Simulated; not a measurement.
# Mg2C: from a guess to a relaxed structure, part 3 of 3

Where does this trial cell of Mg2C go when cell and atoms are let free?

DFT PBE, scalar-relativistic, plane waves, PAW. Earlier steps stand in the parts before.

## 5. Spin check on a coarse mesh

input.yaml reads:

```yaml
crystal:
  lattice:
    - [3.5483990182, 0.0, 0.0]
    - [-1.7741995091, 3.0730036925, 0.0]
    - [0.0, 0.0, 28.0296612]
  atoms:
    - { symbol: Mg, position: [0.3333333333, 0.6666666667, 0.2715479518] }
    - { symbol: Mg, position: [0.6666666667, 0.3333333333, 0.3349524222] }
    - { symbol: C, position: [0.0, 0.0, 0.303250187], spin: 1.0 }
  periodic: [true, true, false]
basis:
  ecutwfc: 420
kpoints:
  mp_grid: { grid: [6, 6, 1] }
hamiltonian:
  xc: pbe
scf:
  occupations: { method: gaussian, width: 0.1 }
  lower_state_search: "off"
output:
  forces: true
  stress: true
  eigenvalues: true
  populations: true
magnetization:
  spin_polarized: true
```

The run is started by

```
> dft run input.yaml --threads 1 --pin off --max-ram 2048MiB --backend cpu --events-out ev --progress --plain --runs-dir out
```

The program printed, shortened:

```text
[...]
SCF converged after 24 iterations
Magnetization: 0.0003 μB (12.0002 up, 11.9998 down)
Absolute magnetization: 0.0004 μB (∫|ρ↑−ρ↓|, with the PAW one-centre terms)
Spin contamination: 0.0000 ħ² per cell (⟨S²⟩ above its minimum at these occupations)
Per-site moments (μB) at R_I (Å): [(8.323070778737299e-6, 0.9211467973164732), (8.32307077871345e-6, 0.9211467973164735), (3.2612186026929625e-5, 0.9211467973164732)]
[...]
  ° read free of the cell's end (the report's vacuum.weakly_bound_levels)
--- Löwdin populations: 3 sites ---
  site symbol       q [e]    m [muB]
     0     Mg      8.7218     0.0001
     1     Mg      8.7218     0.0001
     2      C      6.1574     0.0001
  spilling = 0.016630 (of n_electrons = 24.000000)
```

Wall time 16 s (1 thread of Arm Neoverse V1, shared host); peak memory 0.45 GiB.

Site by site:

```tsv
atom	Löwdin electrons
Mg1	8.72
Mg2	8.72
C3	6.16
```

The Löwdin counts miss 0.40 of the 24 electrons, which the atomic orbitals do not span, so they are no charges.

The same cell is solved with trial moments on C. The largest site moment that stays is 0.00 μB and the cell's total 0.00 μB. The workflow keeps spin only above 0.25 μB on a site, so the next run goes without spin.

## 6. Final relaxation

The end of the coarse run is the new start.

input.yaml reads:

```yaml
crystal:
  lattice:
    - [3.5483990182, 0.0, 0.0]
    - [-1.7741995091, 3.0730036925, 0.0]
    - [0.0, 0.0, 28.0296612]
  atoms:
    - { symbol: Mg, position: [0.3333333333, 0.6666666667, 0.2715479518] }
    - { symbol: Mg, position: [0.6666666667, 0.3333333333, 0.3349524222] }
    - { symbol: C, position: [0.0, 0.0, 0.303250187] }
  periodic: [true, true, false]
basis:
  ecutwfc: 420
kpoints:
  mp_grid: { grid: [18, 18, 1] }
hamiltonian:
  xc: pbe
scf:
  occupations: { method: gaussian, width: 0.1 }
output:
  forces: true
  stress: true
  eigenvalues: true
  write_density: true
  write_potential: true
  elf: true
  volumetric_format: npy
relax:
  adjacent_minimum: "off"
  f_tol: 0.01
  max_steps: 80
  cell: { stress_2d_tol: 0.02 }
```

The run is started by

```
> dft run input.yaml --threads 1 --pin off --max-ram 2048MiB --backend cpu --events-out ev --progress --plain --runs-dir out
```

The program printed, shortened:

```text
Warning: RAYON_NUM_THREADS=1 ignored (pool sized by the plan → 1); use --threads N
[...]
Pseudopotentials: kind: paw
Pseudopotential: Mg, paw, valence charge 10, recommended cutoff 420 eV (normal), Mg.paw
Pseudopotential: C, paw, valence charge 4, recommended cutoff 420 eV (normal), C.paw
Functional definition: PBE
[...]
Crystal: 3 atoms, lattice volume = 305.642 Å³
[...]
  cell:  # Å, volume = 305.6324 Å³
    - [3.54834170088193, 0.0, -2.838733757855692e-84]
    - [-1.774170850440965, 3.072954054271435, -8.086032203545907e-84]
    - [-2.2423843841097657e-83, -8.670120263822237e-83, 28.0296612]
  atoms:
    - { symbol: Mg, position: [0.33333333333333337, 0.6666666666666667, 0.2714795947374221] }
    - { symbol: Mg, position: [0.6666666666666666, 0.33333333333333337, 0.335020779262578] }
    - { symbol: C, position: [8.113617256098181e-36, 7.181230316516279e-36, 0.303250187] }
```

Wall time 33 s (1 thread of Arm Neoverse V1, shared host); peak memory 0.53 GiB.

Relaxation path:

```tsv
step	energy from step 1 (eV/cell)	largest force component (eV/Å)	area (Å²)
1	0.0000	0.0218	10.904
2	-0.0001	0.0074	10.904
3	-0.0001	0.0074	10.904
```

Step 1 is the start. The plane-wave basis is chosen anew at step 3, where the geometry repeats and the energy can jump.

```tsv
	before	after
a (Å)	3.548	3.548
b (Å)	3.548	3.548
γ (°)	120.0	120.0
area (Å²/atom)	3.63	3.63
thickness between outermost nuclei (Å)	1.78	1.78
shortest distance (Å)	2.233	2.234
layer group	p-3m1 (No. 72)	p-3m1 (No. 72)
```

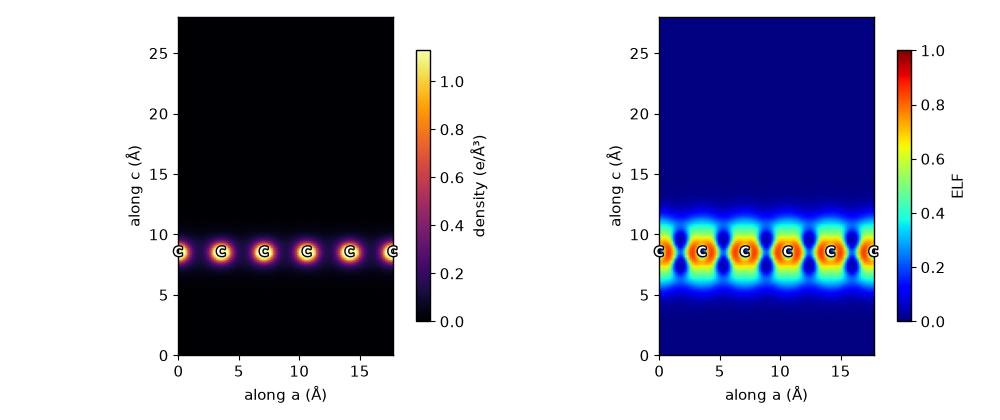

Density (left) and ELF (right) in a lattice plane of the grid's cell (edges 3.55 and 28.03 Å, at 0.000 of the third edge), which holds C. Only atoms in the plane are labelled; the density scale stops at 1.13 e/Å³. Both are smooth fields of the valence electrons: close to the nuclei they are not physical.

The highest ELF values outside the cores: 0.85 beside C, off the lines to its neighbours, 0.8 Å from C; 0.84 on the C–Mg line, 0.9 Å from C.

## 7. The same system, input altered

input.yaml reads:

```yaml
crystal:
  lattice:
    - [3.5483417009, 0.0, 0.0]
    - [-1.7741708504, 3.0729540543, 0.0]
    - [0.0, 0.0, 28.0296612]
  atoms:
    - { symbol: Mg, position: [0.3333333333, 0.6666666667, 0.2714795947] }
    - { symbol: Mg, position: [0.6666666667, 0.3333333333, 0.3350207793] }
    - { symbol: C, position: [0.0, 0.0, 0.303250187] }
  periodic: [true, true, false]
basis:
  ecutwfc: "50 eV"
kpoints:
  mp_grid: { grid: [18, 18, 1] }
hamiltonian:
  xc: pbe
scf:
  occupations: { method: gaussian, width: 0.1 }
  max_iter: 100
output:
  forces: true
  eigenvalues: true
  stress: true
```

The run is started by

```
> dft run input.yaml --threads 1 --pin off --max-ram 2048MiB --backend cpu --events-out ev --progress --plain --runs-dir out
```

The program printed:

```text
Warning: basis.ecutwfc = 50 eV is below the records' recommended 420 eV, and the density's cutoff is lower with it unless basis.ecutrho_ratio is high enough to keep the records' density cutoff: compare with a run at a higher cutoff
Warning: RAYON_NUM_THREADS=1 ignored (pool sized by the plan → 1); use --threads N
Engine: dft, aarch64-unknown-linux-gnu
Pseudopotentials: kind: paw
Pseudopotential: Mg, paw, valence charge 10, recommended cutoff 420 eV (normal), Mg.paw
Pseudopotential: C, paw, valence charge 4, recommended cutoff 420 eV (normal), C.paw
Functional definition: PBE
  parameter kappa = 0.804
  parameter beta = 0.06672455060314922
  exchange = pbe_x(kappa = kappa, mu = beta*pi^2/3)
  correlation = pbe_c(beta = beta)
Crystal: 3 atoms, lattice volume = 305.632 Å³
Basis set: ecut = 50 eV, 237 PW (Γ), exchange–correlation on 18×18×144 points (8 copies of the dense FFT grid, shifted against one another)
Bands: 16, of which v1, the nominal top of the filled ones, is band 12 counted from 1 (11 counted from 0)
Symmetry: 12 space group operations
Space group: P-3m1 (ITA 164), of the structure as read, at distance tolerance 6.7e-5 Å
k-points: 37 of 324
Non-local potential: Mg, projectors of the file, l = 0: 3, l = 1: 2, l = 2: 1
Non-local potential: C, projectors of the file, l = 0: 2, l = 1: 2, l = 2: 1
PAW form: soft (Blöchl's): semilocal exchange-correlation on the pseudo side does not see the compensation charge
PAW one-centre angular grid: Mg, 110 points (default); XC on 64 Gauss nodes
PAW one-centre angular grid: C, 110 points (default); XC on 64 Gauss nodes
Initial density: superposition of atomic densities (neutral atoms: chi_scale 0, normalization atom), corrected by the library's trained network
Initial wavefunctions: pseudopotential atomic-orbital guess
Functional: x = pbe(κ = 0.804, μ = 0.2195149727645171), c = pbe(β = 0.06672455060314922)
SCF iter   1: F=—  HF=-3422.743041 eV  |F-HF|=—  |Δ(HF+E_count)|=         —  Δρ=6.18e-1  dr2=2.50e3  ethr=1.77e-3  ⟨swp⟩=8.1  Hψ=4064  notcnv=0
preconditioner: auto → LDOS  [metal: Δε(μ)=0.047 eV  Ē_g=3.728 eV  σ=0.100 eV  W_gap=0.26  n_scr=14 (ndim 8)  ℏωp=9.0 eV  f_vac=0.485  D(μ)=4.61/eV (n_scr^D=14)  β→1.0]
SCF iter   2: F=—  HF=-2586.006443 eV  |F-HF|=—  |Δ(HF+E_count)|=    8.37e2  Δρ=6.79e-2  dr2=1.87e2  ethr=1.77e-3  ⟨swp⟩=12.0  Hψ=12940  notcnv=0
automatic band count: the SCF goes on with 20 bands, as 16 were too few: the levels above may hold too much charge
SCF iter   3: F=—  HF=-2586.666381 eV  |F-HF|=—  |Δ(HF+E_count)|=   6.60e-1  Δρ=2.27e-2  dr2=6.24e0  ethr=1.77e-3  ⟨swp⟩=7.5  Hψ=3080  notcnv=0  defer=90
SCF iter   4: F=—  HF=-2584.164785 eV  |F-HF|=—  |Δ(HF+E_count)|=    2.50e0  Δρ=1.09e-2  dr2=9.56e-1  ethr=1.77e-3  ⟨swp⟩=13.7  Hψ=5058  notcnv=0  defer=122
SCF iter   5: F=—  HF=-2583.869689 eV  |F-HF|=—  |Δ(HF+E_count)|=   2.95e-1  Δρ=1.87e-3  dr2=7.55e-2  ethr=1.77e-3  ⟨swp⟩=5.2  Hψ=2160  notcnv=0  defer=102
SCF iter   6: F=—  HF=-2583.870450 eV  |F-HF|=—  |Δ(HF+E_count)|=   7.61e-4  Δρ=4.71e-4  dr2=5.84e-2  ethr=3.15e-4  ⟨swp⟩=2.4  Hψ=1158  notcnv=0  defer=99
SCF iter   7: F=—  HF=-2583.854381 eV  |F-HF|=—  |Δ(HF+E_count)|=   1.61e-2  Δρ=3.78e-4  dr2=3.94e-2  ethr=2.44e-4  ⟨swp⟩=2.0  Hψ=844  notcnv=0  defer=99
SCF iter   8: F=—  HF=-2583.827019 eV  |F-HF|=—  |Δ(HF+E_count)|=   2.74e-2  Δρ=1.76e-4  dr2=1.15e-3  ethr=1.64e-4  ⟨swp⟩=3.5  Hψ=1434  notcnv=0  defer=104
SCF iter   9: F=—  HF=-2583.826127 eV  |F-HF|=—  |Δ(HF+E_count)|=   8.92e-4  Δρ=2.34e-5  dr2=1.27e-5  ethr=4.79e-6  ⟨swp⟩=4.1  Hψ=1769  notcnv=0  defer=101
SCF iter  10: F=—  HF=-2583.799676 eV  |F-HF|=—  |Δ(HF+E_count)|=   2.65e-2  Δρ=9.90e-6  dr2=2.19e-6  ethr=5.29e-8  ⟨swp⟩=4.3  Hψ=1882  notcnv=0  defer=100
SCF iter  11: F=-2583.799675 eV  HF=-2583.799675 eV  |F-HF|=5.67e-8  |Δ(HF+E_count)|=   1.26e-6  Δρ=2.42e-6  dr2=6.93e-8  ethr=4.17e-10  ⟨swp⟩=28.3  Hψ=11925  notcnv=0
Error: refused after 11 iterations: one_centre_occupation = 2.11e0 (threshold 2.00e0); read on the Mg atom at site 1 (counted from 0), in its partial waves of l = 1. The loop had accepted its state. The figure is how many electrons the atom's PAW partial-wave expansion lays in one spin orbital inside its sphere. Of a state that the partial waves describe, at an atom whose sphere does not reach far into another's, it is at most what a level can hold: about one, and more with the corrected tetrahedra; the threshold leaves room over one. Most likely the run has filled a ghost state, a level that the dataset's projectors bind and the atom lacks (a dataset that is sound under one functional can have one under another), or spheres, of atoms or of an atom and its images, overlap so deeply that the expansion counts electrons twice. The SCF's residuals do not see that, and the energy, the forces and the levels can be wrong by many eV: no result is given. To try: another dataset for the element (`hamiltonian.pseudopotentials`: `source: dft` if the run read another table, another `kind`, or another file under `paw`); where atoms stand so close that spheres overlap deeply, one of a smaller sphere or a norm-conserving one, and a check of the cell and the positions; where they do not, in a run that starts from atoms and not from what this one saved, a damped mixing, which may end on a state that leaves the ghost empty: `scf.mixing.preconditioner: none` with `scf.mixing.beta` at its default or smaller; at another step of the mixing, smaller or larger, or under a restart policy an SCF can converge to a state of higher free energy: the input reference at `scf.mixing.restart` says how to compare two converged runs, both of this deck on this dataset (the refused run is not one); this check reads filled levels alone, so hold a damped run's empty levels and gap against another dataset's. If no spheres overlap deeply and the dataset is of this program's library, report it, with the deck
```

Run time: 2.1 s. Hardware: 1 thread of Arm Neoverse V1, shared host; peak memory 0.23 GiB.

## 8. Why it ended so

The SCF settled after 11 cycles, but the program rejected the state: the PAW expansion on Mg puts 2.11 electrons into one spin orbital, where Pauli's rule allows one and the program refuses over 2. Such a state lies outside what the potentials can describe, so there is no result.

In the input, basis.ecutwfc is 50 eV. With so few plane waves the basis is incomplete by a wide margin. The potentials' recommended cutoff is 420 eV.

Remedy: set basis.ecutwfc to 420.

## 9. Summary of results

The summary covers parts 1 to 3. Changes of volume or cell count from the first structure of part 1.

| quantity | value |
| --- | --- |
| symmetry at the end (tolerance 0.05 Å) | layer group p-3m1 (No. 72) |
| relaxed cell | a = 3.548 Å, b = 3.548 Å, γ = 120.0° |
| area | 3.63 Å²/atom |
| thickness between outermost nuclei | 1.78 Å |
| energy over the elements | +0.61 eV/atom |
| gap on the mesh | none (metal) |

What this shows: The layer group p-3m1 (No. 72) is kept, and the area per atom grows by 61.1 % from the first guess. The formation energy is positive, so the separate elements lie lower. No finished test with a distortion of lower symmetry is shown, so the end may be a saddle point. Other magnetic orders were not searched.
